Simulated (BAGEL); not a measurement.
# HF/STO-3G (density fitting with qzvpp-jkfit) run of GaHClOF (SMILES [OH][Ga]([F])[Cl])

Aim: the energy change on altering one bond length of GaHClOF at HF/STO-3G (density fitting with qzvpp-jkfit), from 2 runs. 

The results are computed with BAGEL 1.2.2.

3 further runs of the same task are left out: 1 that didn't finish, 2 set aside as unsound or not needed.

**1. The system as given**

GaHClOF has 5 atoms, charge 0, and is taken as a singlet. SMILES: `[OH][Ga]([F])[Cl]`. The shape is that of a PBE0-D4/def2-TZVP optimisation. This is one conformer, not always the lowest.

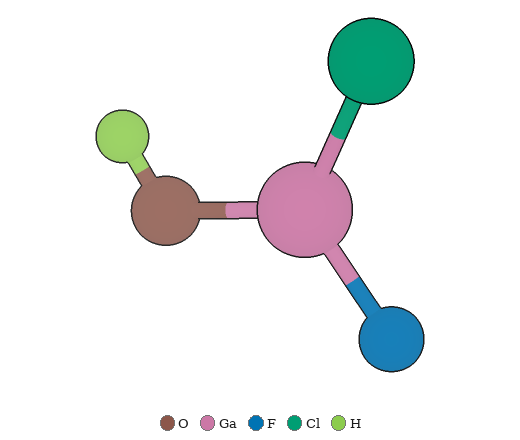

Viewed from a chosen angle; oxygen brown, gallium pink, fluorine blue, chlorine teal, hydrogen green.

**2. A single-point energy at HF/STO-3G (density fitting with qzvpp-jkfit)**

The input, hf.json:

```json
{ "bagel" : [

{
  "title" : "molecule",
  "basis" : "sto-3g",
  "df_basis" : "qzvpp-jkfit",
  "angstrom" : true,
  "geometry" : [
    { "atom" : "O", "xyz" : [   -0.411400,   -1.212900,    0.567400 ] },
    { "atom" : "Ga", "xyz" : [    0.024700,    0.194000,   -0.397200 ] },
    { "atom" : "F", "xyz" : [   -0.341800,    0.143700,   -2.089800 ] },
    { "atom" : "Cl", "xyz" : [    0.960300,    1.923100,    0.382300 ] },
    { "atom" : "H", "xyz" : [   -0.182000,   -1.121400,    1.495800 ] }
  ]
},
{ "title" : "hf" },
{ "title" : "print", "file" : "orbitals.molden", "orbitals" : true }

]}
```

Run with:

```bash
$ BAGEL_NUM_THREADS=1 BAGEL hf.json > hf.out
```

The program printed:

```text
* using 1 threads per process

  ===============================================================
  ===============================================================

  *** Geometry ***

  { "atom" : "O", "xyz" : [     -0.777433,     -2.292049,      1.072231 ] },
  { "atom" : "Ga", "xyz" : [      0.046676,      0.366607,     -0.750599 ] },
  { "atom" : "F", "xyz" : [     -0.645908,      0.271554,     -3.949150 ] },
  { "atom" : "Cl", "xyz" : [      1.814704,      3.634132,      0.722442 ] },
  { "atom" : "H", "xyz" : [     -0.343930,     -2.119139,      2.826652 ] },

  Number of auxiliary basis functions:      566

  Since a DF basis is specified, we compute 2- and 3-index integrals:
    o Being stored without compression. Storage requirement is 0.007 GB

  Number of basis functions:       38
  Number of electrons      :       66

    * METHOD: MOLECULE                             0.23

  *** RHF ***

  === Nuclear Repulsion ===
   365.1829676796

      * DIIS with orbital gradients will be used.

  === RHF iteration (sto-3g) ===
      0      -2527.88781760          0.01489177           0.05
      1      -2527.99943814          0.00553213           0.04
      2      -2528.01348940          0.00095746           0.04
      3      -2528.01442545          0.00034717           0.04
      4      -2528.01458829          0.00015682           0.04
      5      -2528.01463666          0.00005323           0.04
      6      -2528.01464231          0.00001661           0.04
      7      -2528.01464288          0.00000855           0.04
      8      -2528.01464309          0.00000284           0.04
      9      -2528.01464311          0.00000113           0.04
     10      -2528.01464311          0.00000049           0.04
     11      -2528.01464311          0.00000017           0.04
     12      -2528.01464311          0.00000006           0.04
     13      -2528.01464311          0.00000002           0.05
     14      -2528.01464311          0.00000001           0.05
     15      -2528.01464311          0.00000001           0.05
    * SCF iteration converged.

    * Permanent dipole moment:
           (    0.174001,     0.531821,    -0.321715) a.u.

    * METHOD: HF                                   0.84

    * METHOD: PRINT                                0.01

  ===============================================================
```

Wall time 1.3 s (1 thread of AMD EPYC 7B13 (Zen 3), shared host); peak memory 0.087 GiB.

**3. The distorted shape**

The input, input.json:

```json
{ "bagel" : [

{
  "title" : "molecule",
  "basis" : "sto-3g",
  "df_basis" : "qzvpp-jkfit",
  "angstrom" : "true",
  "geometry" : [
    { "atom" : "O", "xyz" : [   -0.445812,   -1.226626,    0.428133 ] },
    { "atom" : "Ga", "xyz" : [   -0.009712,    0.180274,   -0.536467 ] },
    { "atom" : "F", "xyz" : [   -0.376212,    0.129974,   -2.229067 ] },
    { "atom" : "Cl", "xyz" : [    0.925888,    1.909374,    0.243033 ] },
    { "atom" : "H", "xyz" : [   -0.182000,   -1.121400,    1.495800 ] }
  ]
},
{
  "title" : "hf"
},
{
  "title" : "print",
  "file" : "orbitals.molden",
  "orbitals" : "true"
}

]}
```

Run with:

```bash
$ BAGEL_NUM_THREADS=1 BAGEL input.json > input.out
```

The program printed:

```text
* using 1 threads per process

  ===============================================================
  ===============================================================

  *** Geometry ***

  { "atom" : "O", "xyz" : [     -0.842463,     -2.317987,      0.809054 ] },
  { "atom" : "Ga", "xyz" : [     -0.018353,      0.340668,     -1.013776 ] },
  { "atom" : "F", "xyz" : [     -0.710938,      0.245615,     -4.212326 ] },
  { "atom" : "Cl", "xyz" : [      1.749675,      3.608194,      0.459266 ] },
  { "atom" : "H", "xyz" : [     -0.343930,     -2.119139,      2.826652 ] },

  Number of auxiliary basis functions:      566

  Since a DF basis is specified, we compute 2- and 3-index integrals:
    o Being stored without compression. Storage requirement is 0.007 GB

  Number of basis functions:       38
  Number of electrons      :       66

    * METHOD: MOLECULE                             0.24

  *** RHF ***

  === Nuclear Repulsion ===
   364.2407574530

      * DIIS with orbital gradients will be used.

  === RHF iteration (sto-3g) ===
      0      -2527.86734014          0.01558066           0.05
      1      -2527.98151029          0.00647128           0.04
      2      -2527.99948489          0.00115141           0.04
      3      -2528.00056840          0.00041300           0.04
      4      -2528.00078089          0.00017116           0.04
      5      -2528.00083904          0.00006051           0.04
      6      -2528.00084658          0.00001777           0.04
      7      -2528.00084725          0.00000902           0.05
      8      -2528.00084748          0.00000316           0.04
      9      -2528.00084750          0.00000114           0.04
     10      -2528.00084751          0.00000050           0.04
     11      -2528.00084751          0.00000019           0.04
     12      -2528.00084751          0.00000006           0.05
     13      -2528.00084751          0.00000002           0.04
     14      -2528.00084751          0.00000001           0.04
     15      -2528.00084751          0.00000001           0.04
    * SCF iteration converged.

    * Permanent dipole moment:
           (    0.186289,     0.545766,    -0.292029) a.u.

    * METHOD: HF                                   0.83

    * METHOD: PRINT                                0.01

  ===============================================================
```

Run time: 1.3 s. Hardware: 1 thread of AMD EPYC 7B13 (Zen 3), shared host; peak memory 0.088 GiB.

**4. What came out**

At HF/STO-3G (density fitting with qzvpp-jkfit):

| quantity | value |
| --- | --- |
| first shape: total energy | -2528.01464 Eh |
| first shape: dipole moment | 1.64 D |
| first shape: HOMO energy | -8.98 eV |
| first shape: LUMO energy | 5.33 eV |
| first shape: HOMO–LUMO gap | 14.32 eV |
| distorted shape: total energy | -2528.00085 Eh |
| distorted shape: dipole moment | 1.64 D |
| distorted shape: HOMO energy | -8.98 eV |
| distorted shape: LUMO energy | 5.33 eV |
| distorted shape: HOMO–LUMO gap | 14.31 eV |
| energy change with the O1–H5 bond stretched from 0.961 to 1.105 Å | 0.375 eV |

In words: With the O1–H5 bond stretched from 0.961 to 1.105 Å the energy rises by 0.38 eV (36.2 kJ/mol). The first shape isn't relaxed at this level, so the change isn't measured from a minimum. The minimal basis adds a large error of its own.
